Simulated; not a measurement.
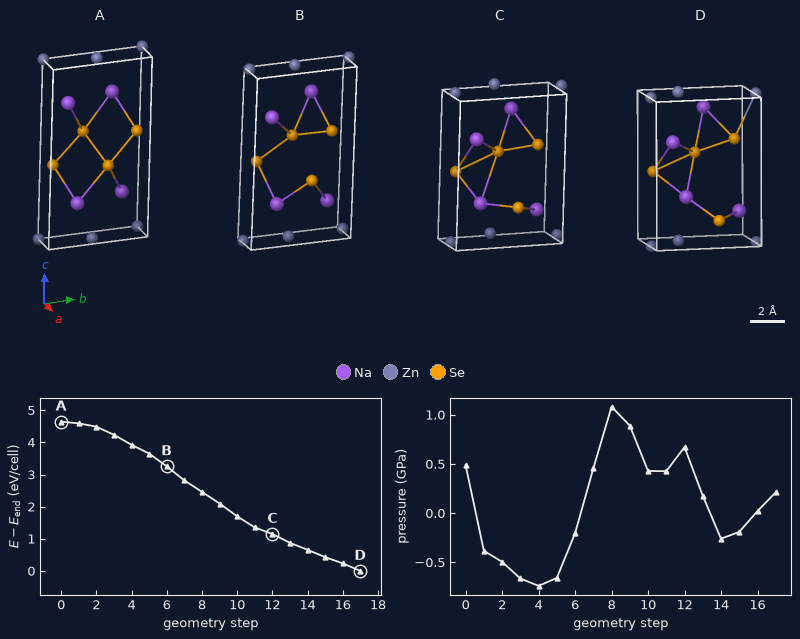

Frames of a relaxation of a crystal of Na2ZnSe2 (built on the Y2GeI2-166 type type), marked on the history of the run. The picture is a ball-and-stick view of the cell of the calculation, reduced to other axes, seen slightly off an axis. Lengths and directions refer to the drawn axes.

Case: shaken.

All numbers below come from an electronic-structure code, DFT, PBEsol, plane waves, PAW. (plane-wave cutoff 420 eV; k-point mesh 4 × 6 × 6; occupations fermi dirac; smearing width 0.05 eV; no spin polarisation; cell and atoms relaxed; force threshold 0.01 eV/Å; at most 120 steps)

**Describe the path.**

The run was cut off at its time limit before the relaxation converged, so the last structure is only a point on the way. Over 17 geometry steps the energy falls by 4.646 eV per cell of the calculation. Largest force component: 0.42 eV/Å at the start, 0.49 eV/Å at the end. The pressure goes from 0.49 to 0.21 GPa. The largest move relative to the cell is that of a Se atom, 2.38 Å roughly along [2 0 −1]. Largest moves by element: Se 2.38 Å, Na 1.33 Å, Zn 1.24 Å. The volume changes by +3.8 %, with a 3.465 → 4.183 Å (+20.7 %), b 6.046 → 6.286 Å (+4.0 %), c 11.365 → 9.697 Å (−14.7 %), α 84.5° → 89.6°, β 82.2° → 77.3°, γ 89.9° → 78.8°. Among the contacts that change: Se–Zn 5.093 → 2.321 Å, Se–Se 2.700 → 5.350 Å, Se–Se 2.774 → 4.957 Å, Se–Zn 5.117 → 3.007 Å. New bonds form: Na–Se (4.50 → 2.81 Å), Na–Se (4.52 → 2.88 Å), Na–Se (4.57 → 2.99 Å), Se–Zn (5.09 → 2.32 Å). Bonds break: Se–Se (2.70 → 5.35 Å), Se–Se (2.75 → 3.75 Å), Se–Se (2.75 → 4.50 Å), Se–Se (2.77 → 4.96 Å). Among the angles between lasting bonds that change: Se–Na–Se 74.0° → 178.1°, Se–Na–Se 72.5° → 154.6°, Na–Se–Na 74.8° → 151.5°. The space group stays P1 (No. 1). The run took 25 min on 2 threads of Arm Neoverse V1, on a shared host, peak memory 1.2 GiB. From step 0 to 6: a Se atom moves most (0.94 Å), volume +3.9 %, energy −1.391 eV per cell of the calculation. From step 6 to 12: a Se atom moves most (0.94 Å), energy −2.104 eV per cell of the calculation. From step 12 to 17: a Zn atom moves most (0.84 Å), energy −1.151 eV per cell of the calculation.

| step | E − E(0), meV/atom | largest force component, eV/Å | pressure, GPa | volume, Å³/atom |
| --- | --- | --- | --- | --- |
| 0 | 0.00 | 0.4161 | 0.49 | 23.477 |
| 1 | -5.36 | 0.3898 | -0.38 | 23.614 |
| 2 | -15.70 | 0.6108 | -0.49 | 23.716 |
| 3 | -40.85 | 0.7581 | -0.66 | 23.934 |
| 4 | -72.09 | 0.6214 | -0.74 | 24.187 |
| 5 | -99.46 | 0.4379 | -0.66 | 24.324 |
| 6 | -139.08 | 0.4777 | -0.20 | 24.388 |
| 7 | -182.80 | 0.4016 | 0.46 | 24.357 |
| 8 | -218.39 | 0.5574 | 1.08 | 24.301 |
| 9 | -254.72 | 0.7540 | 0.89 | 24.325 |
| 10 | -294.54 | 0.9802 | 0.43 | 24.355 |
| 11 | -329.22 | 0.8954 | 0.43 | 24.330 |
| 12 | -349.48 | 0.5350 | 0.67 | 24.396 |
| 13 | -377.06 | 0.5259 | 0.18 | 24.557 |
| 14 | -398.79 | 0.4017 | -0.26 | 24.636 |
| 15 | -421.61 | 0.3486 | -0.19 | 24.541 |
| 16 | -440.94 | 0.4523 | 0.02 | 24.426 |
| 17 | -464.57 | 0.4874 | 0.21 | 24.380 |

Limits of the set-up: layers or molecules are held without a dispersion correction, so their spacing is unreliable.
